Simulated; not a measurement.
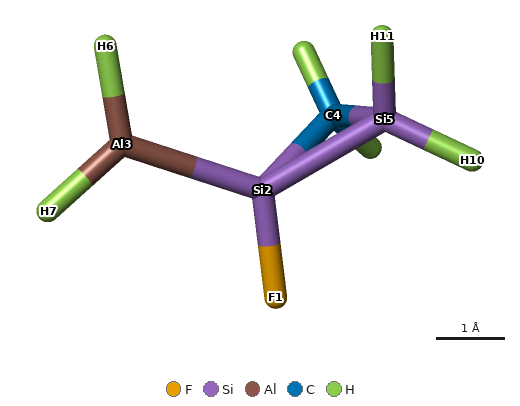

**Figure 1.** The input geometry (stick view, seen at a tilt; atoms are numbered from 1 in the order of the input). Sticks mark near contacts.

# CH6AlFSi2: molecular dynamics (part 1 of 2)

System: CH6AlFSi2.
Method: UKS PBE0-D4/STO-3G.

It belongs to a series of runs on one base structure; here: dynamics from the start. Figures and captions count atoms from 1; the log counts them from 0 in places.

Input file:
```yaml
crystal:
  periodic: [false, false, false]
  atoms:
    - { symbol: F, position_ang: [-2.2813, -0.53192, 0.537721] }
    - { symbol: Si, position_ang: [-0.757689, 0.068823, 0.254946] }
    - { symbol: Al, position_ang: [-0.532824, 2.336267, 0.139734] }
    - { symbol: C, position_ang: [0.197708, -1.01254, -0.974858] }
    - { symbol: Si, position_ang: [0.893888, -1.284282, 0.746875] }
    - { symbol: H, position_ang: [0.795894, 2.913293, -0.252626] }
    - { symbol: H, position_ang: [-1.680431, 3.241989, 0.482451] }
    - { symbol: H, position_ang: [0.817505, -0.517429, -1.722383] }
    - { symbol: H, position_ang: [-0.342366, -1.849037, -1.419088] }
    - { symbol: H, position_ang: [0.71531, -2.617301, 1.270552] }
    - { symbol: H, position_ang: [2.239604, -0.805063, 0.957375] }
magnetization:
  spin_polarized: true
basis:
  gaussian: { orbitals: STO-3G }
hamiltonian:
  xc: pbe0
  dispersion: d4
md:
  timestep: 0.5
  n_steps: 70
  ensemble: nve
  temperature: 2000.0
  initial_velocities: maxwell_boltzmann
  seed: 771530
  masses: [{ species: H, mass: 3.016 }]
```

Run as:
```bash
dft run input.yaml --threads 1 --pin off --max-ram 2048MiB --backend cpu --events-out ev --progress --plain --runs-dir out
```

Output:
```
Engine: dft, x86_64-unknown-linux-gnu
Functional definition: PBE0
  parameter a = 0.25
  parameter kappa = 0.804
  parameter beta = 0.06672455060314922
  exchange = (1 - a)*pbe_x(kappa = kappa, mu = beta*pi^2/3) + a*exact_x
  correlation = pbe_c(beta = beta)
570 factors; integrals over basis functions are off by at most 1.6e-5 eV
mean field evaluation 1: about -25873.0226 eV, gradient 2.0e1 eV
mean field evaluation 2: about -25872.8359 eV, gradient 2.1e1 eV
mean field evaluation 4: about -25875.8716 eV, gradient 4.8e-1 eV
mean field evaluation 8: about -25875.8366 eV, gradient 1.6e-2 eV
mean field -25875.83657655 eV, -950.9194549162 hartree, gradient 3.6e-5 eV, S^2 0.000000; 0 other end points of the search recorded, 0 dependent functions left out
the calculation of the forces begins
reference -25875.83659419 eV, -950.9194555645 hartree; 31, 31 occupied and 12, 12 virtual orbitals, 570 factors
md step     0: t =     0.00 fs  T =  2000.0 K  F+E_penalty+E_count = -25876.07576929 eV  E_kin = 2.326680 eV  conserved = -25873.74908931 eV  (24 SCF iters)
these checks for a lower state are left out or cut short: starts, cluster_reference, orbital_swaps, neighbouring_geometries, increment
570 factors; integrals over basis functions are off by at most 1.6e-5 eV
mean field evaluation 16: about -25875.8239 eV, gradient 6.7e-2 eV
mean field -25875.82394372 eV, -950.9189906684 hartree, gradient 5.7e-5 eV, S^2 0.000000; 0 other end points of the search recorded, 0 dependent functions left out
the calculation of the forces begins
reference -25875.82396135 eV, -950.9189913163 hartree; 31, 31 occupied and 12, 12 virtual orbitals, 570 factors
md step     1: t =     0.50 fs  T =  1988.9 K  F+E_penalty+E_count = -25876.06276707 eV  E_kin = 2.313765 eV  conserved = -25873.74900163 eV  (25 SCF iters, 3 dispersion substeps)
[... from here on the SCF iterations and repeated set-up lines of each step are left out, up to the last step ...]
md step     2: t =     1.00 fs  T =  1956.7 K  F+E_penalty+E_count = -25876.02514105 eV  E_kin = 2.276328 eV  conserved = -25873.74881258 eV  (25 SCF iters, 3 dispersion substeps)
md step     3: t =     1.50 fs  T =  1905.9 K  F+E_penalty+E_count = -25875.96576370 eV  E_kin = 2.217220 eV  conserved = -25873.74854321 eV  (25 SCF iters, 3 dispersion substeps)
md step     4: t =     2.00 fs  T =  1840.0 K  F+E_penalty+E_count = -25875.88878463 eV  E_kin = 2.140564 eV  conserved = -25873.74822112 eV  (24 SCF iters, 3 dispersion substeps)
md step     5: t =     2.50 fs  T =  1763.3 K  F+E_penalty+E_count = -25875.79920049 eV  E_kin = 2.051323 eV  conserved = -25873.74787774 eV  (25 SCF iters, 3 dispersion substeps)
md step     6: t =     3.00 fs  T =  1680.4 K  F+E_penalty+E_count = -25875.70237472 eV  E_kin = 1.954832 eV  conserved = -25873.74754267 eV  (25 SCF iters, 3 dispersion substeps)
md step     7: t =     3.50 fs  T =  1595.7 K  F+E_penalty+E_count = -25875.60356246 eV  E_kin = 1.856320 eV  conserved = -25873.74724285 eV  (25 SCF iters, 3 dispersion substeps)
md step     8: t =     4.00 fs  T =  1513.3 K  F+E_penalty+E_count = -25875.50747838 eV  E_kin = 1.760476 eV  conserved = -25873.74700201 eV  (25 SCF iters, 3 dispersion substeps)
md step     9: t =     4.50 fs  T =  1436.5 K  F+E_penalty+E_count = -25875.41793807 eV  E_kin = 1.671105 eV  conserved = -25873.74683349 eV  (25 SCF iters, 3 dispersion substeps)
md step    10: t =     5.00 fs  T =  1367.5 K  F+E_penalty+E_count = -25875.33761956 eV  E_kin = 1.590874 eV  conserved = -25873.74674521 eV  (25 SCF iters, 3 dispersion substeps)
md step    11: t =     5.50 fs  T =  1307.6 K  F+E_penalty+E_count = -25875.26794070 eV  E_kin = 1.521204 eV  conserved = -25873.74673635 eV  (25 SCF iters, 3 dispersion substeps)
md step    12: t =     6.00 fs  T =  1257.0 K  F+E_penalty+E_count = -25875.20906743 eV  E_kin = 1.462269 eV  conserved = -25873.74679830 eV  (25 SCF iters, 3 dispersion substeps)
md step    13: t =     6.50 fs  T =  1214.7 K  F+E_penalty+E_count = -25875.16003937 eV  E_kin = 1.413121 eV  conserved = -25873.74691787 eV  (25 SCF iters, 3 dispersion substeps)
md step    14: t =     7.00 fs  T =  1179.3 K  F+E_penalty+E_count = -25875.11898417 eV  E_kin = 1.371907 eV  conserved = -25873.74707682 eV  (25 SCF iters, 3 dispersion substeps)
md step    15: t =     7.50 fs  T =  1148.5 K  F+E_penalty+E_count = -25875.08339921 eV  E_kin = 1.336144 eV  conserved = -25873.74725534 eV  (25 SCF iters, 3 dispersion substeps)
md step    16: t =     8.00 fs  T =  1120.1 K  F+E_penalty+E_count = -25875.05046428 eV  E_kin = 1.303031 eV  conserved = -25873.74743339 eV  (25 SCF iters, 3 dispersion substeps)
md step    17: t =     8.50 fs  T =  1091.5 K  F+E_penalty+E_count = -25875.01735919 eV  E_kin = 1.269768 eV  conserved = -25873.74759089 eV  (26 SCF iters, 3 dispersion substeps)
md step    18: t =     9.00 fs  T =  1060.6 K  F+E_penalty+E_count = -25874.98157094 eV  E_kin = 1.233856 eV  conserved = -25873.74771467 eV  (26 SCF iters, 3 dispersion substeps)
md step    19: t =     9.50 fs  T =  1025.8 K  F+E_penalty+E_count = -25874.94114939 eV  E_kin = 1.193359 eV  conserved = -25873.74779022 eV  (26 SCF iters, 3 dispersion substeps)
md step    20: t =    10.00 fs  T =   986.1 K  F+E_penalty+E_count = -25874.89492289 eV  E_kin = 1.147113 eV  conserved = -25873.74780941 eV  (26 SCF iters, 3 dispersion substeps)
md step    21: t =    10.50 fs  T =   941.1 K  F+E_penalty+E_count = -25874.84262840 eV  E_kin = 1.094858 eV  conserved = -25873.74776996 eV  (26 SCF iters, 3 dispersion substeps)
md step    22: t =    11.00 fs  T =   891.6 K  F+E_penalty+E_count = -25874.78494534 eV  E_kin = 1.037268 eV  conserved = -25873.74767744 eV  (23 SCF iters, 3 dispersion substeps)
md step    23: t =    11.50 fs  T =   838.8 K  F+E_penalty+E_count = -25874.72341033 eV  E_kin = 0.975867 eV  conserved = -25873.74754315 eV  (23 SCF iters, 3 dispersion substeps)
md step    24: t =    12.00 fs  T =   784.7 K  F+E_penalty+E_count = -25874.66022324 eV  E_kin = 0.912835 eV  conserved = -25873.74738787 eV  (23 SCF iters, 3 dispersion substeps)
md step    25: t =    12.50 fs  T =   731.3 K  F+E_penalty+E_count = -25874.59794708 eV  E_kin = 0.850719 eV  conserved = -25873.74722840 eV  (23 SCF iters, 3 dispersion substeps)
md step    26: t =    13.00 fs  T =   680.9 K  F+E_penalty+E_count = -25874.53919314 eV  E_kin = 0.792108 eV  conserved = -25873.74708563 eV  (23 SCF iters, 3 dispersion substeps)
md step    27: t =    13.50 fs  T =   635.5 K  F+E_penalty+E_count = -25874.48631775 eV  E_kin = 0.739347 eV  conserved = -25873.74697125 eV  (23 SCF iters, 3 dispersion substeps)
md step    28: t =    14.00 fs  T =   596.8 K  F+E_penalty+E_count = -25874.44122831 eV  E_kin = 0.694338 eV  conserved = -25873.74689002 eV  (23 SCF iters, 3 dispersion substeps)
md step    29: t =    14.50 fs  T =   566.0 K  F+E_penalty+E_count = -25874.40530710 eV  E_kin = 0.658469 eV  conserved = -25873.74683786 eV  (23 SCF iters, 3 dispersion substeps)
md step    30: t =    15.00 fs  T =   543.8 K  F+E_penalty+E_count = -25874.37944945 eV  E_kin = 0.632639 eV  conserved = -25873.74681010 eV  (23 SCF iters, 3 dispersion substeps)
md step    31: t =    15.50 fs  T =   530.7 K  F+E_penalty+E_count = -25874.36414399 eV  E_kin = 0.617342 eV  conserved = -25873.74680162 eV  (22 SCF iters, 3 dispersion substeps)
md step    32: t =    16.00 fs  T =   526.7 K  F+E_penalty+E_count = -25874.35954496 eV  E_kin = 0.612733 eV  conserved = -25873.74681225 eV  (23 SCF iters, 3 dispersion substeps)
md step    33: t =    16.50 fs  T =   531.8 K  F+E_penalty+E_count = -25874.36548204 eV  E_kin = 0.618636 eV  conserved = -25873.74684559 eV  (24 SCF iters, 3 dispersion substeps)
md step    34: t =    17.00 fs  T =   545.4 K  F+E_penalty+E_count = -25874.38140983 eV  E_kin = 0.634502 eV  conserved = -25873.74690817 eV  (23 SCF iters, 3 dispersion substeps)
md step    35: t =    17.50 fs  T =   566.7 K  F+E_penalty+E_count = -25874.40632563 eV  E_kin = 0.659321 eV  conserved = -25873.74700501 eV  (23 SCF iters, 3 dispersion substeps)
md step    36: t =    18.00 fs  T =   594.5 K  F+E_penalty+E_count = -25874.43870964 eV  E_kin = 0.691574 eV  conserved = -25873.74713522 eV  (23 SCF iters, 3 dispersion substeps)
md step    37: t =    18.50 fs  T =   626.9 K  F+E_penalty+E_count = -25874.47653871 eV  E_kin = 0.729247 eV  conserved = -25873.74729184 eV  (24 SCF iters, 3 dispersion substeps)
md step    38: t =    19.00 fs  T =   661.8 K  F+E_penalty+E_count = -25874.51739397 eV  E_kin = 0.769932 eV  conserved = -25873.74746226 eV  (23 SCF iters, 3 dispersion substeps)
md step    39: t =    19.50 fs  T =   697.2 K  F+E_penalty+E_count = -25874.55865654 eV  E_kin = 0.811027 eV  conserved = -25873.74762969 eV  (23 SCF iters, 3 dispersion substeps)
md step    40: t =    20.00 fs  T =   730.6 K  F+E_penalty+E_count = -25874.59776152 eV  E_kin = 0.849985 eV  conserved = -25873.74777640 eV  (24 SCF iters, 3 dispersion substeps)
md step    41: t =    20.50 fs  T =   760.4 K  F+E_penalty+E_count = -25874.63246428 eV  E_kin = 0.884577 eV  conserved = -25873.74788702 eV  (23 SCF iters, 3 dispersion substeps)
md step    42: t =    21.00 fs  T =   784.9 K  F+E_penalty+E_count = -25874.66107420 eV  E_kin = 0.913123 eV  conserved = -25873.74795110 eV  (27 SCF iters, 3 dispersion substeps)
md step    43: t =    21.50 fs  T =   803.4 K  F+E_penalty+E_count = -25874.68261897 eV  E_kin = 0.934656 eV  conserved = -25873.74796313 eV  (23 SCF iters, 3 dispersion substeps)
md step    44: t =    22.00 fs  T =   815.8 K  F+E_penalty+E_count = -25874.69692311 eV  E_kin = 0.948998 eV  conserved = -25873.74792491 eV  (23 SCF iters, 3 dispersion substeps)
md step    45: t =    22.50 fs  T =   822.4 K  F+E_penalty+E_count = -25874.70458264 eV  E_kin = 0.956743 eV  conserved = -25873.74783953 eV  (23 SCF iters, 3 dispersion substeps)
md step    46: t =    23.00 fs  T =   824.5 K  F+E_penalty+E_count = -25874.70686844 eV  E_kin = 0.959143 eV  conserved = -25873.74772504 eV  (24 SCF iters, 3 dispersion substeps)
md step    47: t =    23.50 fs  T =   823.4 K  F+E_penalty+E_count = -25874.70552059 eV  E_kin = 0.957926 eV  conserved = -25873.74759416 eV  (24 SCF iters, 3 dispersion substeps)
md step    48: t =    24.00 fs  T =   821.0 K  F+E_penalty+E_count = -25874.70252258 eV  E_kin = 0.955059 eV  conserved = -25873.74746353 eV  (23 SCF iters, 3 dispersion substeps)
md step    49: t =    24.50 fs  T =   818.8 K  F+E_penalty+E_count = -25874.69984499 eV  E_kin = 0.952497 eV  conserved = -25873.74734757 eV  (22 SCF iters, 3 dispersion substeps)
md step    50: t =    25.00 fs  T =   818.3 K  F+E_penalty+E_count = -25874.69921859 eV  E_kin = 0.951960 eV  conserved = -25873.74725830 eV  (23 SCF iters, 3 dispersion substeps)
md step    51: t =    25.50 fs  T =   820.7 K  F+E_penalty+E_count = -25874.70196229 eV  E_kin = 0.954761 eV  conserved = -25873.74720111 eV  (22 SCF iters, 3 dispersion substeps)
md step    52: t =    26.00 fs  T =   826.7 K  F+E_penalty+E_count = -25874.70889726 eV  E_kin = 0.961721 eV  conserved = -25873.74717663 eV  (23 SCF iters, 3 dispersion substeps)
md step    53: t =    26.50 fs  T =   836.5 K  F+E_penalty+E_count = -25874.72033851 eV  E_kin = 0.973158 eV  conserved = -25873.74718064 eV  (22 SCF iters, 3 dispersion substeps)
md step    54: t =    27.00 fs  T =   850.1 K  F+E_penalty+E_count = -25874.73614831 eV  E_kin = 0.988940 eV  conserved = -25873.74720860 eV  (25 SCF iters, 3 dispersion substeps)
md step    55: t =    27.50 fs  T =   866.9 K  F+E_penalty+E_count = -25874.75580859 eV  E_kin = 1.008552 eV  conserved = -25873.74725707 eV  (25 SCF iters, 3 dispersion substeps)
md step    56: t =    28.00 fs  T =   886.4 K  F+E_penalty+E_count = -25874.77848137 eV  E_kin = 1.031158 eV  conserved = -25873.74732323 eV  (25 SCF iters, 3 dispersion substeps)
md step    57: t =    28.50 fs  T =   907.4 K  F+E_penalty+E_count = -25874.80304781 eV  E_kin = 1.055641 eV  conserved = -25873.74740683 eV  (25 SCF iters, 3 dispersion substeps)
md step    58: t =    29.00 fs  T =   928.9 K  F+E_penalty+E_count = -25874.82812792 eV  E_kin = 1.080622 eV  conserved = -25873.74750556 eV  (25 SCF iters, 3 dispersion substeps)
md step    59: t =    29.50 fs  T =   949.4 K  F+E_penalty+E_count = -25874.85211886 eV  E_kin = 1.104504 eV  conserved = -25873.74761470 eV  (26 SCF iters, 3 dispersion substeps)
md step    60: t =    30.00 fs  T =   967.5 K  F+E_penalty+E_count = -25874.87327245 eV  E_kin = 1.125547 eV  conserved = -25873.74772523 eV  (26 SCF iters, 3 dispersion substeps)
md step    61: t =    30.50 fs  T =   981.7 K  F+E_penalty+E_count = -25874.88982839 eV  E_kin = 1.142001 eV  conserved = -25873.74782734 eV  (24 SCF iters, 3 dispersion substeps)
md step    62: t =    31.00 fs  T =   990.5 K  F+E_penalty+E_count = -25874.90018141 eV  E_kin = 1.152271 eV  conserved = -25873.74791073 eV  (23 SCF iters, 3 dispersion substeps)
md step    63: t =    31.50 fs  T =   992.9 K  F+E_penalty+E_count = -25874.90305247 eV  E_kin = 1.155091 eV  conserved = -25873.74796196 eV  (23 SCF iters, 3 dispersion substeps)
md step    64: t =    32.00 fs  T =   988.3 K  F+E_penalty+E_count = -25874.89765028 eV  E_kin = 1.149674 eV  conserved = -25873.74797656 eV  (23 SCF iters, 3 dispersion substeps)
md step    65: t =    32.50 fs  T =   976.3 K  F+E_penalty+E_count = -25874.88376495 eV  E_kin = 1.135813 eV  conserved = -25873.74795238 eV  (26 SCF iters, 3 dispersion substeps)
md step    66: t =    33.00 fs  T =   957.5 K  F+E_penalty+E_count = -25874.86181080 eV  E_kin = 1.113920 eV  conserved = -25873.74789109 eV  (23 SCF iters, 3 dispersion substeps)
md step    67: t =    33.50 fs  T =   932.7 K  F+E_penalty+E_count = -25874.83280819 eV  E_kin = 1.085013 eV  conserved = -25873.74779495 eV  (23 SCF iters, 3 dispersion substeps)
md step    68: t =    34.00 fs  T =   903.1 K  F+E_penalty+E_count = -25874.79832913 eV  E_kin = 1.050657 eV  conserved = -25873.74767201 eV  (24 SCF iters, 3 dispersion substeps)
```

Cost: the PBE0-D4/STO-3G dynamics run behind this (11 atoms in its input) took 6.3 min of wall time on one thread of Intel Xeon Platinum 8259CL (Skylake/Cascade Lake), with a peak memory of 0.21 GiB. The host was shared, so the time is rough. The program was a development build.
